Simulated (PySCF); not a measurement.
# BrH₇OSi₃: core binding energies at several levels of theory, part 4 of 4

PySCF 2.14.0. Atoms count from 0. Earlier steps stand in the parts before.

## Step 8: X-ray photoelectron lines: SCAN, X2C

The job: settings as JSON, then the geometry in Å.

```
{"job": {"kind": "xps", "basis": "def2-TZVP"}, "charge": 0, "multiplicity": 1}
O     -1.119470    -1.688291     0.329183
Si    -1.694457    -0.190682    -0.147095
Si     0.062600     1.244748     0.429315
Si     2.005993     0.008114     0.013167
Br     1.884045    -0.705092    -2.108701
H     -1.610391    -2.463744     0.041135
H     -2.971069     0.161917     0.553658
H     -1.960658    -0.137142    -1.619400
H      0.067516     2.483709    -0.408531
H      0.010990     1.630320     1.875691
H      2.110011    -1.185267     0.899082
H      3.256417     0.815040     0.132234
```

With the program's defaults for keys left out, this is: delta-SCF UKS SCAN, def2-TZVP on the ionised atom, pcseg-1 elsewhere, spin-free X2C.

What it wrote:

```text
ground state, core basis on atom 0 (O), 147 functions
  cycle   1  E = -3548.16877260  |g| = 8.25e-01
  cycle   2  E = -3547.69369340  |g| = 1.73e+00
  cycle   3  E = -3548.28857245  |g| = 1.28e-01
  cycle   4  E = -3548.29163528  |g| = 6.63e-02
  cycle   5  E = -3548.29318153  |g| = 1.55e-02
  cycle   6  E = -3548.29326831  |g| = 2.45e-03
  cycle   7  E = -3548.29327180  |g| = 1.05e-03
  cycle   8  E = -3548.29327157  |g| = 1.73e-04
  E(ground) = -3548.53365409 Eh
hole in O 1s of atom 0
  cycle   1  E = -3527.68349780  |g| = 2.13e+00
  cycle   2  E = -3525.69448557  |g| = 2.25e+00
  cycle   3  E = -3528.17317880  |g| = 7.30e-01
  cycle   4  E = -3528.45781057  |g| = 1.63e-01
  cycle   5  E = -3528.46855553  |g| = 8.89e-02
  cycle   6  E = -3528.47427310  |g| = 2.49e-02
  cycle   7  E = -3528.47472911  |g| = 8.44e-03
  cycle   8  E = -3528.47478387  |g| = 1.64e-03
  cycle   9  E = -3528.47478659  |g| = 7.01e-04
  cycle  10  E = -3528.47478602  |g| = 1.66e-04
  E(ion) = -3528.71636021 Eh   <S^2> = 0.7610   hole on atom = 1.000   binding energy = 539.256 eV
ground state, core basis on atom 1 (Si), 149 functions
  cycle   1  E = -3548.29453130  |g| = 9.12e-02
  cycle   2  E = -3548.29161564  |g| = 1.51e-01
  cycle   3  E = -3548.29580760  |g| = 1.64e-02
  cycle   4  E = -3548.29585139  |g| = 2.57e-03
  cycle   5  E = -3548.29585628  |g| = 8.36e-04
  cycle   6  E = -3548.29585292  |g| = 1.84e-04
  E(ground) = -3548.49703141 Eh
hole in Si 1s of atom 1
  cycle   1  E = -3479.32748007  |g| = 2.95e+00
  cycle   2  E = -3477.51363197  |g| = 2.19e+00
  cycle   3  E = -3476.53706521  |g| = 1.70e+00
  cycle   4  E = -3480.12252892  |g| = 5.12e-01
  cycle   5  E = -3480.18900259  |g| = 4.25e-01
  cycle   6  E = -3480.26388168  |g| = 1.06e-01
  cycle   7  E = -3480.27032841  |g| = 2.93e-02
  cycle   8  E = -3480.27086143  |g| = 7.52e-03
  cycle   9  E = -3480.27089982  |g| = 2.21e-03
  cycle  10  E = -3480.27090264  |g| = 6.12e-04
  cycle  11  E = -3480.27090319  |g| = 2.13e-04
  E(ion) = -3480.47942575 Eh   <S^2> = 0.7521   hole on atom = 1.000   binding energy = 1850.853 eV
hole in Si 2p of atom 1
  cycle   1  E = -3544.00421428  |g| = 1.18e+00
  cycle   2  E = -3542.23424618  |g| = 1.57e+00
  cycle   3  E = -3544.06678963  |g| = 5.56e-01
  cycle   4  E = -3544.31900978  |g| = 9.36e-02
  cycle   5  E = -3544.32476408  |g| = 7.11e-02
  cycle   6  E = -3544.32724553  |g| = 3.44e-02
  cycle   7  E = -3544.32769368  |g| = 8.42e-03
  cycle   8  E = -3544.32774301  |g| = 1.40e-03
  cycle   9  E = -3544.32774493  |g| = 6.97e-04
  cycle  10  E = -3544.32774486  |g| = 2.21e-04
  E(ion) = -3544.54049791 Eh   <S^2> = 0.7513   hole on atom = 1.003   binding energy = 107.663 eV
  2p3/2 = 107.423 eV   2p1/2 = 108.035 eV
ground state, core basis on atom 2 (Si), 149 functions
  cycle   1  E = -3548.28625580  |g| = 3.85e-02
  cycle   2  E = -3548.28630617  |g| = 2.28e-02
  cycle   3  E = -3548.28639056  |g| = 1.06e-02
  cycle   4  E = -3548.28641722  |g| = 1.92e-03
  cycle   5  E = -3548.28641572  |g| = 3.69e-04
  E(ground) = -3548.48788567 Eh
hole in Si 1s of atom 2
  cycle   1  E = -3479.33978636  |g| = 2.95e+00
  cycle   2  E = -3478.69068992  |g| = 2.00e+00
  cycle   3  E = -3479.64898757  |g| = 8.48e-01
  cycle   4  E = -3480.27126565  |g| = 2.01e-01
  cycle   5  E = -3480.29458890  |g| = 9.78e-02
  cycle   6  E = -3480.29967718  |g| = 2.79e-02
  cycle   7  E = -3480.29993918  |g| = 1.25e-02
  cycle   8  E = -3480.30002408  |g| = 3.51e-03
  cycle   9  E = -3480.30003623  |g| = 8.65e-04
  cycle  10  E = -3480.30003723  |g| = 3.42e-04
  E(ion) = -3480.50872961 Eh   <S^2> = 0.7523   hole on atom = 1.000   binding energy = 1849.807 eV
hole in Si 2p of atom 2
  cycle   1  E = -3544.01254969  |g| = 1.18e+00
  cycle   2  E = -3543.66001668  |g| = 1.15e+00
  cycle   3  E = -3544.26826116  |g| = 3.12e-01
  cycle   4  E = -3544.34353378  |g| = 1.00e-01
  cycle   5  E = -3544.34862225  |g| = 5.18e-02
  cycle   6  E = -3544.35053566  |g| = 6.72e-03
  cycle   7  E = -3544.35055015  |g| = 4.31e-03
  cycle   8  E = -3544.35055996  |g| = 1.35e-03
  cycle   9  E = -3544.35056138  |g| = 3.70e-04
  E(ion) = -3544.56418400 Eh   <S^2> = 0.7525   hole on atom = 1.003   binding energy = 106.769 eV
  2p3/2 = 106.574 eV   2p1/2 = 107.184 eV
ground state, core basis on atom 3 (Si), 149 functions
  cycle   1  E = -3548.28836956  |g| = 4.38e-02
  cycle   2  E = -3548.28825846  |g| = 3.73e-02
  cycle   3  E = -3548.28857486  |g| = 1.17e-02
  cycle   4  E = -3548.28862752  |g| = 1.41e-03
  cycle   5  E = -3548.28863004  |g| = 7.83e-04
  cycle   6  E = -3548.28863132  |g| = 2.75e-04
  E(ground) = -3548.49167231 Eh
hole in Si 1s of atom 3
  cycle   1  E = -3479.31027246  |g| = 2.95e+00
  cycle   2  E = -3477.37085529  |g| = 2.26e+00
  cycle   3  E = -3475.62537844  |g| = 1.99e+00
  cycle   4  E = -3480.20747578  |g| = 2.81e-01
  cycle   5  E = -3480.23186094  |g| = 2.05e-01
  cycle   6  E = -3480.26540883  |g| = 3.15e-02
  cycle   7  E = -3480.26608648  |g| = 1.07e-02
  cycle   8  E = -3480.26616052  |g| = 4.12e-03
  cycle   9  E = -3480.26616819  |g| = 1.92e-03
  cycle  10  E = -3480.26616671  |g| = 5.17e-04
  cycle  11  E = -3480.26616996  |g| = 1.97e-04
  E(ion) = -3480.47491115 Eh   <S^2> = 0.7526   hole on atom = 1.000   binding energy = 1850.830 eV
hole in Si 2p of atom 3
  cycle   1  E = -3543.98523471  |g| = 1.18e+00
  cycle   2  E = -3542.06852780  |g| = 1.69e+00
  cycle   3  E = -3544.02078528  |g| = 6.53e-01
  cycle   4  E = -3544.30600455  |g| = 1.49e-01
  cycle   5  E = -3544.31210731  |g| = 1.33e-01
  cycle   6  E = -3544.32005133  |g| = 3.11e-02
  cycle   7  E = -3544.32058104  |g| = 9.26e-03
  cycle   8  E = -3544.32063825  |g| = 2.23e-03
  cycle   9  E = -3544.32064230  |g| = 6.40e-04
  cycle  10  E = -3544.32064483  |g| = 1.97e-04
  E(ion) = -3544.53439571 Eh   <S^2> = 0.7521   hole on atom = 1.003   binding energy = 107.683 eV
  2p3/2 = 107.413 eV   2p1/2 = 108.029 eV
```

Wall time 26 s (1 thread of Intel Xeon 6975P-C, shared host); peak memory 0.6 GiB.

The holes in one table. −ε is the ground-state orbital energy:

```tsv
hole	stands for	environment	ΔSCF (eV; 2p as the shell's mean)	−ε (eV)	⟨S²⟩
O1s on O0	O0	oxygen bonded to Si, H	539.26	516.8	0.761
Si1s on Si1	Si1	silicon bonded to O, Si, 2 H	1850.85	1794.9	0.752
Si2p on Si1	Si1	silicon bonded to O, Si, 2 H	107.63	96.8	0.751
Si1s on Si2	Si2	silicon bonded to 2 Si, 2 H	1849.81	1794.4	0.752
Si2p on Si2	Si2	silicon bonded to 2 Si, 2 H	106.78	96.4	0.752
Si1s on Si3	Si3	silicon bonded to Br, Si, 2 H	1850.83	1795.2	0.753
Si2p on Si3	Si3	silicon bonded to Br, Si, 2 H	107.62	97.1	0.752
```

With the spin-orbit splitting: Si1 2p3/2 107.42, 2p1/2 108.04 eV; Si2 2p3/2 106.57, 2p1/2 107.18 eV; Si3 2p3/2 107.41, 2p1/2 108.03 eV. The table gives each 2p level as the mean over the whole 2p shell (two parts 2p3/2, one part 2p1/2), which differs a little from the single hole in the log.

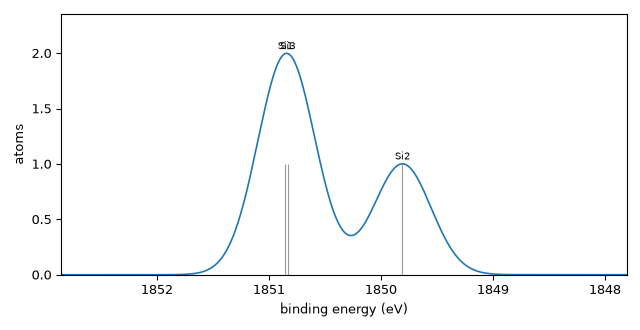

The Si1s photoelectron lines, weighted by the number of atoms. Lines are broadened to a width of 0.60 eV (Gaussian).

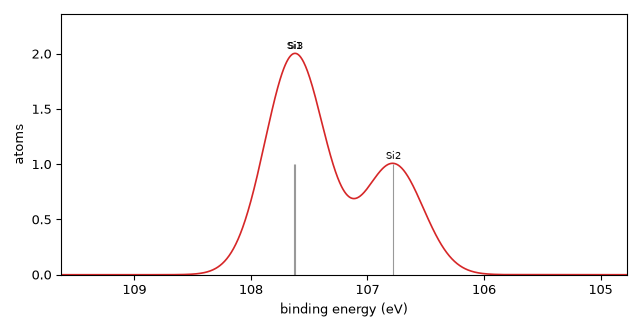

The Si2p photoelectron lines, weighted by the number of atoms. Lines are broadened to a width of 0.60 eV (Gaussian).

## Step 9: Core holes by ΔSCF: SCAN, non-relativistic

Settings changed since step 8:

```diff
@@ -1,2 +1,2 @@
-{"job": {"kind": "xps", "basis": "def2-TZVP"}, "charge": 0, "multiplicity": 1}
+{"job": {"kind": "xps", "x2c": false}, "charge": 0, "multiplicity": 1}
 O     -1.119470    -1.688291     0.329183
```

Level: delta-SCF UKS SCAN, pcX-2 on the ionised atom, pcseg-1 elsewhere, non-relativistic.

What it wrote:

```text
ground state, core basis on atom 0 (O), 161 functions
  cycle   1  E = -3521.67493598  |g| = 8.19e-01
  cycle   2  E = -3521.21316916  |g| = 1.72e+00
  cycle   3  E = -3521.78934466  |g| = 1.19e-01
  cycle   4  E = -3521.79204533  |g| = 5.65e-02
  cycle   5  E = -3521.79316638  |g| = 1.60e-02
  cycle   6  E = -3521.79325358  |g| = 3.56e-03
  cycle   7  E = -3521.79325501  |g| = 1.10e-03
  cycle   8  E = -3521.79325770  |g| = 1.69e-04
  E(ground) = -3522.03169497 Eh
hole in O 1s of atom 0
  cycle   1  E = -3501.19713756  |g| = 2.21e+00
  cycle   2  E = -3499.16309611  |g| = 2.51e+00
  cycle   3  E = -3501.77347090  |g| = 6.50e-01
  cycle   4  E = -3501.99066806  |g| = 1.89e-01
  cycle   5  E = -3502.00823430  |g| = 8.44e-02
  cycle   6  E = -3502.01302601  |g| = 2.55e-02
  cycle   7  E = -3502.01349525  |g| = 8.58e-03
  cycle   8  E = -3502.01355209  |g| = 1.77e-03
  cycle   9  E = -3502.01355590  |g| = 7.46e-04
  cycle  10  E = -3502.01354889  |g| = 1.53e-04
  E(ion) = -3502.25277090 Eh   <S^2> = 0.7618   hole on atom = 1.000   binding energy = 538.212 eV
ground state, core basis on atom 1 (Si), 172 functions
  cycle   1  E = -3521.80445560  |g| = 6.84e-02
  cycle   2  E = -3521.80264837  |g| = 1.18e-01
  cycle   3  E = -3521.80523608  |g| = 8.05e-03
  cycle   4  E = -3521.80524815  |g| = 3.69e-03
  cycle   5  E = -3521.80524889  |g| = 6.00e-04
  cycle   6  E = -3521.80525119  |g| = 1.50e-04
  E(ground) = -3522.00539122 Eh
hole in Si 1s of atom 1
  cycle   1  E = -3453.02465868  |g| = 4.32e+00
  cycle   2  E = -3451.31289825  |g| = 2.53e+00
  cycle   3  E = -3449.06672782  |g| = 2.15e+00
  cycle   4  E = -3453.88120847  |g| = 6.11e-01
  cycle   5  E = -3453.95209880  |g| = 5.41e-01
  cycle   6  E = -3454.07258930  |g| = 1.26e-01
  cycle   7  E = -3454.08156885  |g| = 4.10e-02
  cycle   8  E = -3454.08250303  |g| = 1.28e-02
  cycle   9  E = -3454.08261194  |g| = 3.73e-03
  cycle  10  E = -3454.08262224  |g| = 8.29e-04
  cycle  11  E = -3454.08262465  |g| = 2.29e-04
  E(ion) = -3454.28902994 Eh   <S^2> = 0.7524   hole on atom = 1.000   binding energy = 1842.656 eV
hole in Si 2p of atom 1
  cycle   1  E = -3517.51755148  |g| = 1.23e+00
  cycle   2  E = -3515.79734822  |g| = 1.62e+00
  cycle   3  E = -3517.59482647  |g| = 5.59e-01
  cycle   4  E = -3517.83746409  |g| = 1.00e-01
  cycle   5  E = -3517.84155561  |g| = 9.88e-02
  cycle   6  E = -3517.84566365  |g| = 3.52e-02
  cycle   7  E = -3517.84612331  |g| = 8.31e-03
  cycle   8  E = -3517.84617430  |g| = 1.71e-03
  cycle   9  E = -3517.84617875  |g| = 8.98e-04
  cycle  10  E = -3517.84617693  |g| = 2.27e-04
  E(ion) = -3518.05670209 Eh   <S^2> = 0.7515   hole on atom = 1.002   binding energy = 107.449 eV
  2p3/2 = 107.211 eV   2p1/2 = 107.829 eV
ground state, core basis on atom 2 (Si), 172 functions
  cycle   1  E = -3521.79599998  |g| = 2.90e-02
  cycle   2  E = -3521.79601725  |g| = 1.97e-02
  cycle   3  E = -3521.79610522  |g| = 1.03e-02
  cycle   4  E = -3521.79612856  |g| = 3.73e-03
  cycle   5  E = -3521.79612678  |g| = 5.64e-04
  cycle   6  E = -3521.79612827  |g| = 9.88e-05
  E(ground) = -3521.99653394 Eh
hole in Si 1s of atom 2
  cycle   1  E = -3453.03703717  |g| = 4.32e+00
  cycle   2  E = -3452.81323784  |g| = 2.24e+00
  cycle   3  E = -3453.49903220  |g| = 8.81e-01
  cycle   4  E = -3454.04467649  |g| = 3.09e-01
  cycle   5  E = -3454.10441436  |g| = 1.10e-01
  cycle   6  E = -3454.11024740  |g| = 4.80e-02
  cycle   7  E = -3454.11138204  |g| = 1.51e-02
  cycle   8  E = -3454.11146912  |g| = 6.34e-03
  cycle   9  E = -3454.11149078  |g| = 1.12e-03
  cycle  10  E = -3454.11149348  |g| = 3.35e-04
  E(ion) = -3454.31816307 Eh   <S^2> = 0.7526   hole on atom = 1.000   binding energy = 1841.622 eV
hole in Si 2p of atom 2
  cycle   1  E = -3517.52631120  |g| = 1.23e+00
  cycle   2  E = -3517.24003208  |g| = 1.19e+00
  cycle   3  E = -3517.80705062  |g| = 2.78e-01
  cycle   4  E = -3517.86123662  |g| = 1.06e-01
  cycle   5  E = -3517.86726399  |g| = 4.77e-02
  cycle   6  E = -3517.86880545  |g| = 7.94e-03
  cycle   7  E = -3517.86881817  |g| = 5.85e-03
  cycle   8  E = -3517.86883690  |g| = 1.25e-03
  cycle   9  E = -3517.86883715  |g| = 4.13e-04
  E(ion) = -3518.08058222 Eh   <S^2> = 0.7527   hole on atom = 1.002   binding energy = 106.558 eV
  2p3/2 = 106.361 eV   2p1/2 = 106.977 eV
ground state, core basis on atom 3 (Si), 172 functions
  cycle   1  E = -3521.79718693  |g| = 2.72e-02
  cycle   2  E = -3521.79716634  |g| = 1.82e-02
  cycle   3  E = -3521.79726337  |g| = 9.11e-03
  cycle   4  E = -3521.79729616  |g| = 2.09e-03
  cycle   5  E = -3521.79729570  |g| = 5.19e-04
  cycle   6  E = -3521.79729579  |g| = 1.91e-04
  E(ground) = -3521.99931761 Eh
hole in Si 1s of atom 3
  cycle   1  E = -3453.00539528  |g| = 4.32e+00
  cycle   2  E = -3451.15565644  |g| = 2.59e+00
  cycle   3  E = -3444.55298070  |g| = 2.69e+00
  cycle   4  E = -3453.92793964  |g| = 4.83e-01
  cycle   5  E = -3453.99045689  |g| = 3.67e-01
  cycle   6  E = -3454.07324084  |g| = 7.87e-02
  cycle   7  E = -3454.07600867  |g| = 2.97e-02
  cycle   8  E = -3454.07629643  |g| = 1.64e-02
  cycle   9  E = -3454.07644403  |g| = 4.33e-03
  cycle  10  E = -3454.07645612  |g| = 1.12e-03
  cycle  11  E = -3454.07645533  |g| = 2.30e-04
  E(ion) = -3454.28337730 Eh   <S^2> = 0.7528   hole on atom = 1.000   binding energy = 1842.645 eV
hole in Si 2p of atom 3
  cycle   1  E = -3517.49622993  |g| = 1.23e+00
  cycle   2  E = -3515.67790871  |g| = 1.73e+00
  cycle   3  E = -3517.55650175  |g| = 6.41e-01
  cycle   4  E = -3517.82337398  |g| = 1.51e-01
  cycle   5  E = -3517.82860904  |g| = 1.33e-01
  cycle   6  E = -3517.83644835  |g| = 3.02e-02
  cycle   7  E = -3517.83692278  |g| = 1.06e-02
  cycle   8  E = -3517.83699167  |g| = 2.64e-03
  cycle   9  E = -3517.83700047  |g| = 7.66e-04
  cycle  10  E = -3517.83699690  |g| = 2.13e-04
  E(ion) = -3518.04889626 Eh   <S^2> = 0.7523   hole on atom = 1.002   binding energy = 107.496 eV
  2p3/2 = 107.224 eV   2p1/2 = 107.845 eV
```

It took 27 s on 1 thread of Intel Xeon 6975P-C, shared host; peak memory 0.6 GiB.

Binding energies by hole, beside the orbital energy of the ground state; the difference holds orbital relaxation and, for a density functional, its self-interaction error:

```tsv
hole	stands for	environment	ΔSCF (eV; 2p as the shell's mean)	−ε (eV)	⟨S²⟩
O1s on O0	O0	oxygen bonded to Si, H	538.21	516.5	0.762
Si1s on Si1	Si1	silicon bonded to O, Si, 2 H	1842.66	1789.8	0.752
Si2p on Si1	Si1	silicon bonded to O, Si, 2 H	107.42	96.8	0.752
Si1s on Si2	Si2	silicon bonded to 2 Si, 2 H	1841.62	1789.2	0.753
Si2p on Si2	Si2	silicon bonded to 2 Si, 2 H	106.57	96.3	0.753
Si1s on Si3	Si3	silicon bonded to Br, Si, 2 H	1842.64	1790.1	0.753
Si2p on Si3	Si3	silicon bonded to Br, Si, 2 H	107.43	97.1	0.752
```

With the spin-orbit splitting: Si1 2p3/2 107.21, 2p1/2 107.83 eV; Si2 2p3/2 106.36, 2p1/2 106.98 eV; Si3 2p3/2 107.22, 2p1/2 107.84 eV. The table gives each 2p level as the mean over the whole 2p shell (two parts 2p3/2, one part 2p1/2), which differs a little from the single hole in the log.

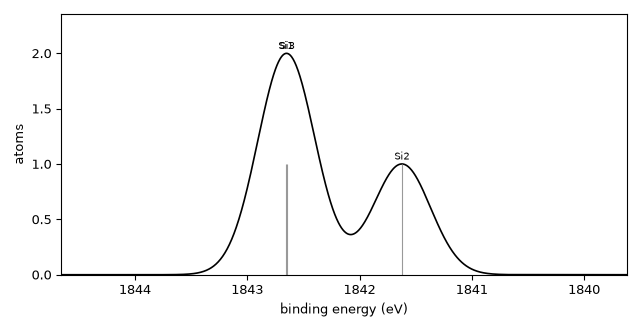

The Si1s photoelectron lines, weighted by the number of atoms. Lines are broadened to a width of 0.60 eV (Gaussian).

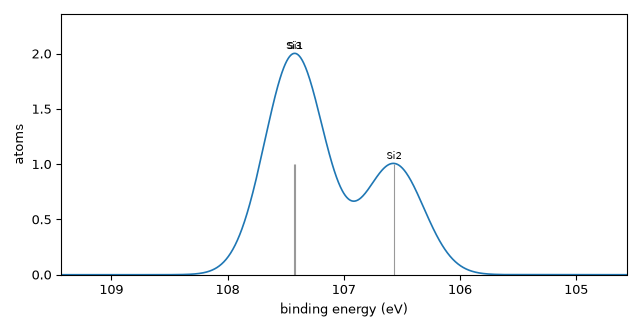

The Si2p photoelectron lines, weighted by the number of atoms. Lines are broadened to a width of 0.60 eV (Gaussian).

## Step 10: Outcome

What follows sums up all 4 parts.

| quantity | value |
| --- | --- |
| Si1s binding energies, SCAN/pcX-2 | Si1 1847.00, Si3 1846.99, Si2 1845.97 eV |
| Si2p binding energies, SCAN/pcX-2 | Si3 107.39, Si1 107.37, Si2 106.52 eV |
| O1s binding energies, SCAN/pcX-2 | O0 538.59 eV |
| Si1s binding energies, B3LYP/pcX-2 | Si1 1845.63, Si3 1845.55, Si2 1844.54 eV |
| Si2p binding energies, B3LYP/pcX-2 | Si1 107.33, Si3 107.28, Si2 106.41 eV |
| O1s binding energies, B3LYP/pcX-2 | O0 538.36 eV |
| Si1s binding energies, PBE0/pcX-2 | Si1 1844.83, Si3 1844.80, Si2 1843.79 eV |
| Si2p binding energies, PBE0/pcX-2 | Si3 107.03, Si1 107.03, Si2 106.16 eV |
| O1s binding energies, PBE0/pcX-2 | O0 537.84 eV |
| Si1s binding energies, PBE/pcX-2 | Si1 1843.63, Si3 1843.59, Si2 1842.64 eV |
| Si2p binding energies, PBE/pcX-2 | Si1 106.65, Si3 106.64, Si2 105.82 eV |
| O1s binding energies, PBE/pcX-2 | O0 537.55 eV |
| Si1s binding energies, HF/pcX-2 | Si1 1847.98, Si3 1847.93, Si2 1846.77 eV |
| Si2p binding energies, HF/pcX-2 | Si3 106.89, Si1 106.87, Si2 105.92 eV |
| O1s binding energies, HF/pcX-2 | O0 537.99 eV |
| Si1s binding energies, SCAN/pcX-1 | Si1 1847.10, Si3 1847.03, Si2 1845.98 eV |
| Si2p binding energies, SCAN/pcX-1 | Si1 107.58, Si3 107.51, Si2 106.61 eV |
| O1s binding energies, SCAN/pcX-1 | O0 538.69 eV |
| Si1s binding energies, SCAN/def2-TZVP | Si1 1850.85, Si3 1850.83, Si2 1849.81 eV |
| Si2p binding energies, SCAN/def2-TZVP | Si1 107.63, Si3 107.62, Si2 106.78 eV |
| O1s binding energies, SCAN/def2-TZVP | O0 539.26 eV |
| Si1s binding energies, SCAN/pcX-2, non-relativistic | Si1 1842.66, Si3 1842.64, Si2 1841.62 eV |
| Si2p binding energies, SCAN/pcX-2, non-relativistic | Si3 107.43, Si1 107.42, Si2 106.57 eV |
| O1s binding energies, SCAN/pcX-2, non-relativistic | O0 538.21 eV |

In words: Single values in the summary come from the first sound run of each kind (SCAN/pcX-2), which need not be the best level. At SCAN/pcX-2: The Si1s levels kept as sound span 1.03 eV, from Si2 (silicon bonded to 2 Si, 2 H) up to Si1 (silicon bonded to O, Si, 2 H). At B3LYP/pcX-2: The Si1s levels kept as sound span 1.10 eV, from Si2 (silicon bonded to 2 Si, 2 H) up to Si1 (silicon bonded to O, Si, 2 H). At B3LYP/pcX-2: Si1 (silicon bonded to O, Si, 2 H) binds its Si2p electron 0.91 eV more tightly than Si2 (silicon bonded to 2 Si, 2 H). At HF/pcX-2: The Si1s levels kept as sound span 1.21 eV, from Si2 (silicon bonded to 2 Si, 2 H) up to Si1 (silicon bonded to O, Si, 2 H). At HF/pcX-2: The Si2p levels kept as sound span 0.97 eV, from Si2 (silicon bonded to 2 Si, 2 H) up to Si3 (silicon bonded to Br, Si, 2 H). At SCAN/pcX-1: Si1 (silicon bonded to O, Si, 2 H) binds its Si1s electron 1.12 eV more tightly than Si2 (silicon bonded to 2 Si, 2 H). At SCAN/pcX-1: The Si2p levels kept as sound span 0.97 eV, from Si2 (silicon bonded to 2 Si, 2 H) up to Si1 (silicon bonded to O, Si, 2 H). At SCAN/def2-TZVP: Si1 (silicon bonded to O, Si, 2 H) binds its Si1s electron 1.05 eV more tightly than Si2 (silicon bonded to 2 Si, 2 H). At SCAN/pcX-2, non-relativistic: Si1 (silicon bonded to O, Si, 2 H) binds its Si1s electron 1.03 eV more tightly than Si2 (silicon bonded to 2 Si, 2 H).
